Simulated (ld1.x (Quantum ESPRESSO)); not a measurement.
# Nickel: generating and testing a PAW potential

Do these settings give a usable potential? It is generated, then checked for transferability, scattering, ghosts and hardness.

The numbers are computed with ld1.x (Quantum ESPRESSO) 7.5 (LDA (PW92), scalar-relativistic, spin-unpolarised reference atom).

## (1) Starting point

The settings as typed:

* element: nickel (Ni, Z = 28)
* type: PAW
* frozen core: [Ne] 3s2
* valence charge: 16
* reference configuration: 3p6 3d8 4s2 4p0
* partial waves: 4s (bound): rcut 1.85, rcutus 2.35 bohr; 4s channel at 1.2 Ry: rcut 1.85, rcutus 2.35 bohr; 3p (bound): rcut 1.10, rcutus 1.25 bohr; 4p (bound, empty): rcut 1.10, rcutus 1.25 bohr; 3d (bound): rcut 1.15, rcutus 1.35 bohr; 3d channel at -0.2 Ry: rcut 1.15, rcutus 1.35 bohr
* local potential: all-electron potential smoothed inside 1.25 bohr (lloc = -1)
* core correction: Bessel-smoothed model core, default radius (core density twice the valence density)
* augmentation charge: PSQ, inside the norm-conserving radii

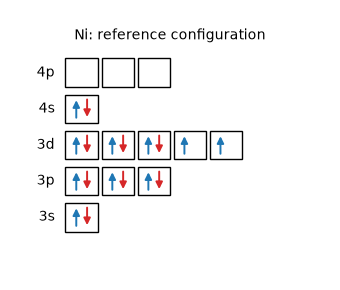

The outer shells as boxes. The arrows follow Hund's rule for the drawing; the calculation itself is spin-unpolarised.

An earlier all-electron run gives the scale for the radii.

All-electron outer shells of the reference configuration (LDA (PW92), scalar-relativistic, ld1.x):

```json
{"shell": "2p", "level (eV)": "-844.15", "outermost node (bohr)": "–", "outermost maximum (bohr)": "0.16"}
{"shell": "3s", "level (eV)": "-110.50", "outermost node (bohr)": "0.30", "outermost maximum (bohr)": "0.64"}
{"shell": "3p", "level (eV)": "-71.26", "outermost node (bohr)": "0.27", "outermost maximum (bohr)": "0.65"}
{"shell": "3d", "level (eV)": "-9.14", "outermost node (bohr)": "–", "outermost maximum (bohr)": "0.63"}
{"shell": "4s", "level (eV)": "-5.86", "outermost node (bohr)": "0.92", "outermost maximum (bohr)": "2.21"}
{"shell": "4p", "level (eV)": "-1.34", "outermost node (bohr)": "1.00", "outermost maximum (bohr)": "3.14"}
```

## (2) The generation run

Ni.in reads:

```
 &input
   title='Ni', zed=28., rel=1, dft='PW', iswitch=3,
   config='[Ar] 3d8 4s2 4p0',
   nld=3, rlderiv=2.55, eminld=-7.0, emaxld=5.0, deld=0.02
 /
 &inputp
   pseudotype=3, lpaw=.true., tm=.true., lloc=-1, rcloc=1.25,
   nlcc=.true., new_core_ps=.true.,
   which_augfun='PSQ', rmatch_augfun_nc=.true.,
   file_pseudopw='Ni.UPF', file_wfcaegen='ae.wfc', file_wfcncgen='nc.wfc', file_beta='beta', file_chi='chi', file_wfcusgen='us.wfc'
 /
6
4S  1  0   2.00   0.00  1.85  2.35  0.0
4S  1  0   0.00   1.20  1.85  2.35  0.0
3P  2  1   6.00   0.00  1.10  1.25  0.0
4P  3  1   0.00   0.00  1.10  1.25  0.0
3D  3  2   8.00   0.00  1.15  1.35  0.0
3D  3  2   0.00  -0.20  1.15  1.35  0.0
 &test
   configts(1)='3p6 3d8 4s2 4p0'
 /
```

Launch:

```sh
ld1.x < Ni.in > Ni.out
```

What the program wrote to Ni.out (without the banner and most projector matrices):

```text
     Program LD1 v.7.5
     --------------------------- All-electron run ----------------------------

     Ni
     scalar relativistic calculation

     atomic number is 28.00
     dft =PW   lsd =0 sic =0 latt =0  beta=0.20 tr2=1.0E-14
     Exchange-correlation= PW
                           (   1   4   0   0   0   0   0)
     mesh =1195 r(mesh) =  98.77016 a.u. xmin = -7.00 dx = 0.01250
     1 Ry =  13.60569312 eV, c = 137.03599908

     n l     nl                  e(Ry)          e(Ha)          e(eV)
     1 0     1S 1( 2.00)      -602.3299      -301.1649     -8195.1153
     2 0     2S 1( 2.00)       -72.0161       -36.0081      -979.8293
     2 1     2P 1( 6.00)       -62.0442       -31.0221      -844.1544
     3 0     3S 1( 2.00)        -8.1217        -4.0608      -110.5009
     3 1     3P 1( 6.00)        -5.2375        -2.6187       -71.2598
     3 2     3D 1( 8.00)        -0.6718        -0.3359        -9.1403
     4 0     4S 1( 2.00)        -0.4307        -0.2153        -5.8596
     4 1     4P 1( 0.00)        -0.0983        -0.0492        -1.3374

     final scf error:  6.5E-15 reached in  34 iterations

     Etot =   -3036.119779 Ry,   -1518.059890 Ha,  -41308.514003 eV

     Ekin =    3076.951429 Ry,    1538.475714 Ha,   41864.056897 eV
     Encl =   -7292.255387 Ry,   -3646.127694 Ha,  -99216.188971 eV
     Eh   =    1300.594402 Ry,     650.297201 Ha,   17695.488315 eV
     Exc  =    -121.410223 Ry,     -60.705112 Ha,   -1651.870243 eV

     normalization and overlap integrals

     s(1S/1S) =  1.000000  <r> =   0.0542  <r2> =    0.0039  r(max) =   0.0353
     s(2S/2S) =  1.000000  <r> =   0.2454  <r2> =    0.0711  r(max) =   0.2055
     s(2P/2P) =  1.000000  <r> =   0.2155  <r2> =    0.0570  r(max) =   0.1641
     s(3S/3S) =  1.000000  <r> =   0.7415  <r2> =    0.6357  r(max) =   0.6410
     s(3P/3P) =  1.000000  <r> =   0.7794  <r2> =    0.7184  r(max) =   0.6491
     s(3D/3D) =  1.000000  <r> =   1.0110  <r2> =    1.3883  r(max) =   0.6252
     s(4S/4S) =  1.000000  <r> =   2.7829  <r2> =    9.0566  r(max) =   2.2096
     s(4P/4P) =  1.000000  <r> =   4.2187  <r2> =   21.6092  r(max) =   3.1355

     ------------------------ End of All-electron run ------------------------

     --------------------- Generating PAW atomic setup --------------------

      Generating local potential from pseudized AE potential:
      Matching radius rcloc =   1.2500

      Local pseudo, rcloc= 1.243 Estimated cut-off energy=    16.06 Ry

      Computing core charge for nlcc:

       r > 0.35 : true rho core
      Core charge pseudized with two Bessel functions
      Integrated core pseudo-charge :   9.16
      Wfc-us  4S rcutus= 2.323  Estimated cut-off energy=     8.34 Ry
      Wfc-us  4S rcutus= 2.323  Estimated cut-off energy=    12.10 Ry
      Wfc-us  3P rcutus= 1.243  Estimated cut-off energy=    54.18 Ry
      Wfc-us  4P rcutus= 1.243  Estimated cut-off energy=   100.19 Ry
      Wfc-us  3D rcutus= 1.340  Estimated cut-off energy=    64.53 Ry
      Wfc-us  3D rcutus= 1.340  Estimated cut-off energy=    68.40 Ry

     Required augmentation: PSQ   radius:    2.350000

     Q pseudized with Bessel functions
     Expected ecutrho=     323.8708 due to l1=  2   l2=  2

     Estimated PAW energy = -343.573438 Ryd

     The PAW screened D coefficients
     1.26703     1.40965     0.00000     0.00000     0.00000     0.00000
     1.40965     1.59007     0.00000     0.00000     0.00000     0.00000
     0.00000     0.00000    -3.38887    -0.28521     0.00000     0.00000
     0.00000     0.00000    -0.28521    -0.19511     0.00000     0.00000
     0.00000     0.00000     0.00000     0.00000    -1.95263    -1.09415
     0.00000     0.00000     0.00000     0.00000    -1.09415    -0.60922

     The PAW descreened D coefficients (US)
     0.48264     0.39885     0.00000     0.00000     0.00000     0.00000
     0.39885     0.29708     0.00000     0.00000     0.00000     0.00000
     0.00000     0.00000     1.53690    -0.63053     0.00000     0.00000
     0.00000     0.00000    -0.63053    -0.60543     0.00000     0.00000
     0.00000     0.00000     0.00000     0.00000     4.00618     2.55095
     0.00000     0.00000     0.00000     0.00000     2.55095     1.60724

     ------------------- End of pseudopotential generation -------------------

     [... the all-electron block is printed once more ...]


     Computing logarithmic derivative in   2.55120
     Computing logarithmic derivative in   2.55120
     Computing the partial wave expansion
     R is outside the sphere for l=    0 j= 0.00
     R is outside the sphere for l=    0 j= 0.00
     R is outside the sphere for l=    1 j= 0.00
     R is outside the sphere for l=    1 j= 0.00
     R is outside the sphere for l=    2 j= 0.00
     R is outside the sphere for l=    2 j= 0.00

     ---------------------- Testing the pseudopotential ----------------------

     Ni
     scalar relativistic calculation

     atomic number is 28.00   valence charge is 16.00
     dft = SLA  PW   NOGX NOGC   lsd =0 sic =0 latt =0  beta=0.20 tr2=1.0E-14
     mesh =1195 r(mesh) =  98.77016 xmin = -7.00 dx = 0.01250

     n l     nl             e AE (Ry)        e PS (Ry)    De AE-PS (Ry)
     2 1     3P   1( 6.00)       -5.23750       -5.23750        0.00001
     3 2     3D   1( 8.00)       -0.67180       -0.67181        0.00001
     1 0     4S   1( 2.00)       -0.43067       -0.43067        0.00000
     3 1     4P   1( 0.00)       -0.09830       -0.09830       -0.00000

     eps = 6.3E-16  iter =  4

     Etot =   -3036.119779 Ry,   -1518.059890 Ha,  -41308.514003 eV
     Etotps =  -343.573466 Ry,    -171.786733 Ha,   -4674.555143 eV

     Ekin =     317.583571 Ry,     158.791785 Ha,    4320.944604 eV
     Encl =    -765.608606 Ry,    -382.804303 Ha,  -10416.635742 eV
     Ehrt =     225.861782 Ry,     112.930891 Ha,    3073.006092 eV
     Ecxc =    -121.410213 Ry,     -60.705106 Ha,   -1651.870098 eV
     (Ecc =     -41.731703 Ry,     -20.865851 Ha,    -567.788742 eV)

     ---------------------- End of pseudopotential test ----------------------
```

Run time: 4 s. Hardware: 1 thread of Intel Xeon 6975P-C, shared host. (Generation and the later configuration tests together.)

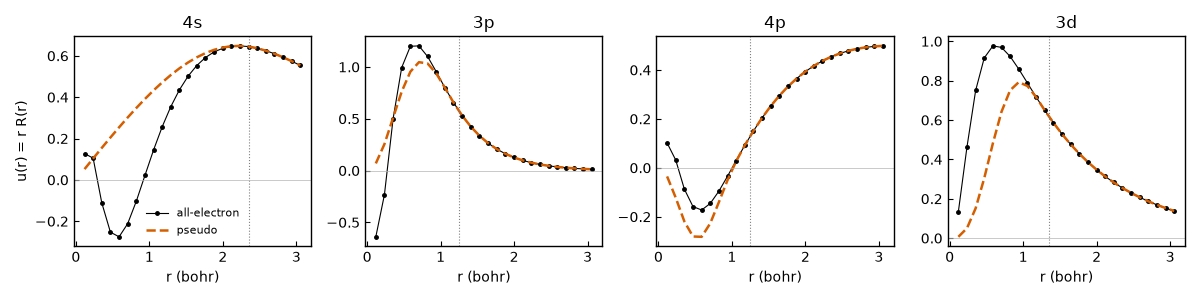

Bound waves of the atom and their pseudo partners (4s, 3p, 4p, 3d), with the matching radii dotted. The curves join 26 sampled radii, too few to resolve the innermost nodes.

(Continued in part 2 of 2.)
